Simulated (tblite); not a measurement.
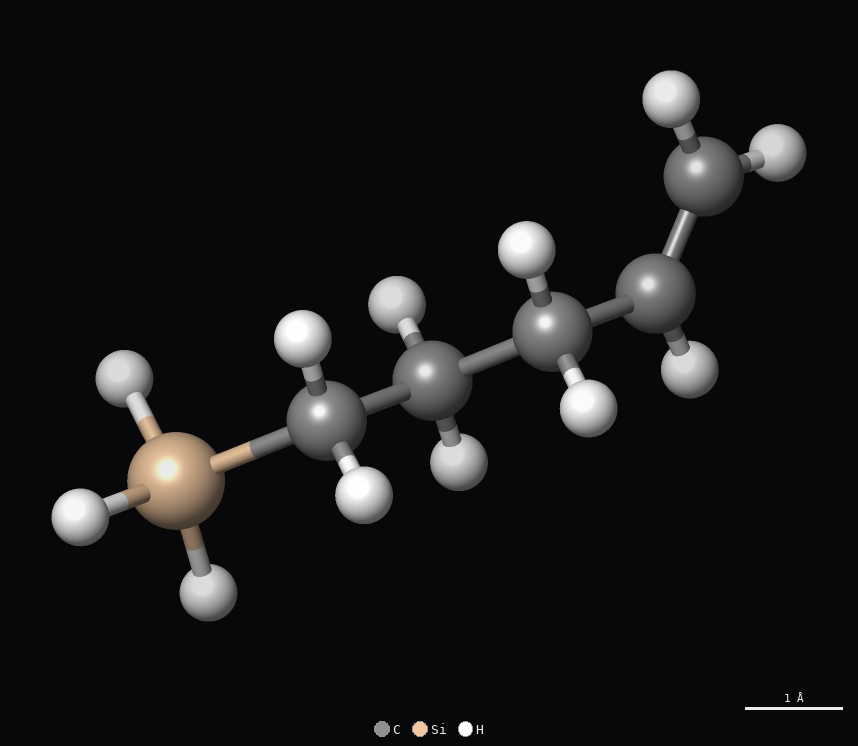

Every bond is drawn as one stick, whatever its order.

The computed structure is the end point of a GFN2-xTB optimisation. A GFN2-xTB frequency run at this geometry shows a minimum.

### Which formula does it have?

C₅H₁₂Si, 18 atoms: 5 carbon, 12 hydrogen and 1 silicon.

### Describe its rings.

It has no ring.

Time and hardware: the GFN2-xTB harmonic vibrations run behind this (18 atoms in its input) took 0.51 s of wall time on one thread of Intel Xeon Platinum 8488C, with a peak memory of 0.18 GiB. The host was shared with other jobs.
